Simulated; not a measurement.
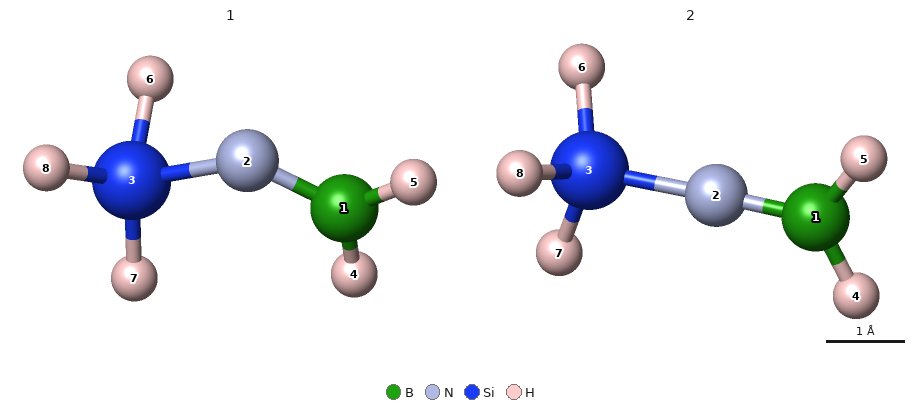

Two geometries of BSiNH$_{5}$ (multiplicity 2), drawn at one scale. One is the start of a relaxation, the other its converged end. A ball-and-stick model, seen at a tilt.

Computed with an electronic-structure code, UKS BHLYP/def2-SVP. Settings: collinear spin; force threshold 0.02 eV/Å; at most 50 steps.

Which of the two is the end point?

Answer. Structure 2 is the relaxed one. The run was meant to prepare an end point of a later path (hydrogen shift) calculation, from a guessed geometry; whether the relaxed structure still is that end point isn't judged here. Over 9 geometry steps the energy falls by 26.4 kcal/mol. Largest force component: 3.4 eV/Å at the start, 0.0028 eV/Å at the end. The largest move after the best rigid fit is that of H4, 0.74 Å. Largest moves by element: H 0.74 Å, N 0.62 Å, B 0.19 Å, Si 0.13 Å. Among the contacts that change: B1–N2 1.395 → 1.348 Å, Si3–H6 1.440 → 1.479 Å, B1–H4 1.172 → 1.207 Å, Si3–H7 1.452 → 1.481 Å. Among the angles between lasting bonds that change: B1–N2–Si3 130.5° → 178.2°, N2–Si3–H6 85.6° → 110.3°, H6–Si3–H7 125.3° → 109.8°.

The BHLYP/def2-SVP relaxation behind this (8 atoms in its input) needed 17 s on 2 threads of Intel Xeon Platinum 8488C (Sapphire Rapids), with a peak memory of 0.18 GiB. Command: `dft run input.yaml --threads 2 --pin off --max-ram 3072MiB --backend cpu --events-out ev --progress --plain --runs-dir out`. The host was shared, and the program was a development build.
